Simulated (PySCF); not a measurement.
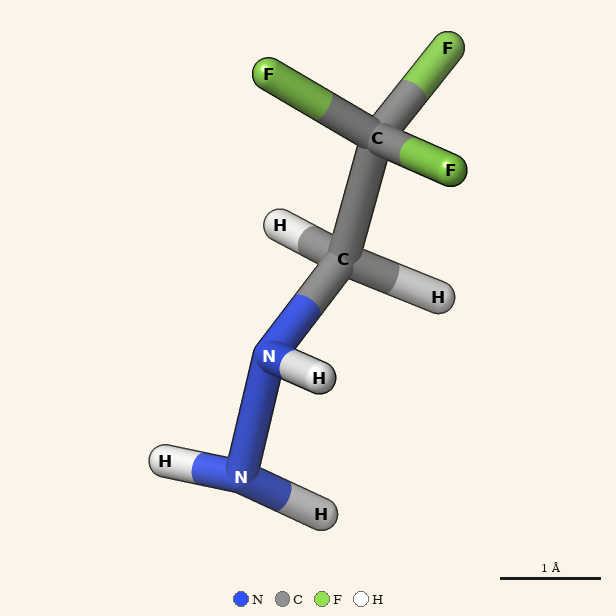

Rendered structure (stick style). Every bond is drawn as one stick, whatever its order.

The geometry was computed by an optimisation with GFN2-xTB. No frequency run is at hand to confirm it as a minimum.

Q: Count the atoms of each element.

A: C2H5F3N2, 12 atoms: 2 carbon, 5 hydrogen, 3 fluorine and 2 nitrogen.

Q: Count the bonded pairs by element.

A: 3 C–F, 3 N–H, 2 C–H, 1 N–N, 1 C–N, 1 C–C.

Q: Give the symmetry (Schoenflies symbol).

A: C1.

Q: What is its SMILES?

A: NNCC(F)(F)F

The TDDFT wB97X-D/def2-SVPD run behind this (12 atoms in its input) took 67 s of wall time on one thread (processor not recorded).
